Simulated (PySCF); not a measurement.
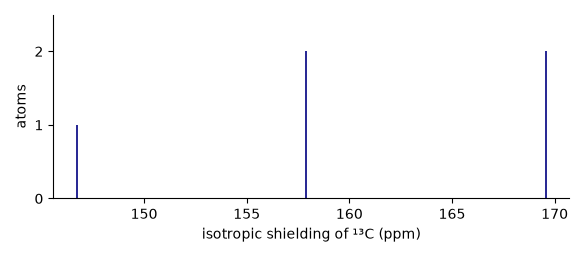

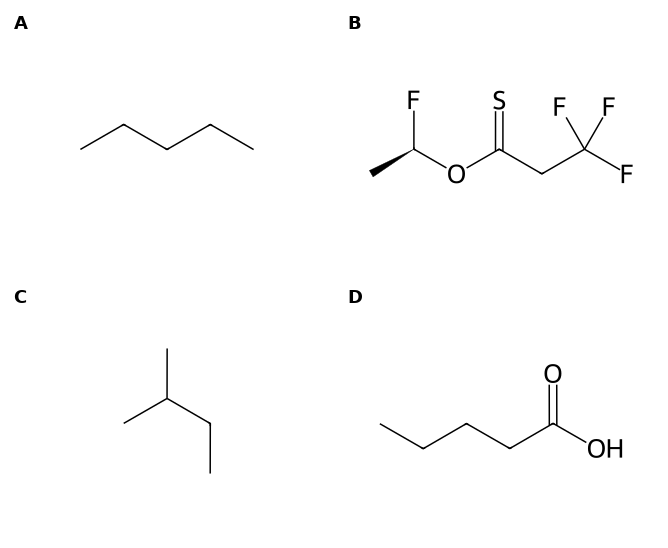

The sticks are computed shieldings of one of the molecules, for one fixed geometry (GFN2-xTB) with near-equal lines merged to their mean. Low shielding means a high chemical shift. Method: GIAO PBE0/pcSseg-1 NMR shielding, non-relativistic, gas phase (PySCF 2.14.0).

Which molecule gives this pattern?

Answer. A, `CCCCC`. Its 5 C atoms give lines at 146.7, 157.9 (2 atoms), 169.6 (2 atoms) ppm.

Time and hardware: 4 timed runs behind this (PBE0/pcSseg-1 NMR shielding; inputs of 17 atoms) needed 14 to 43 s of wall time each, on one thread (processor not recorded).
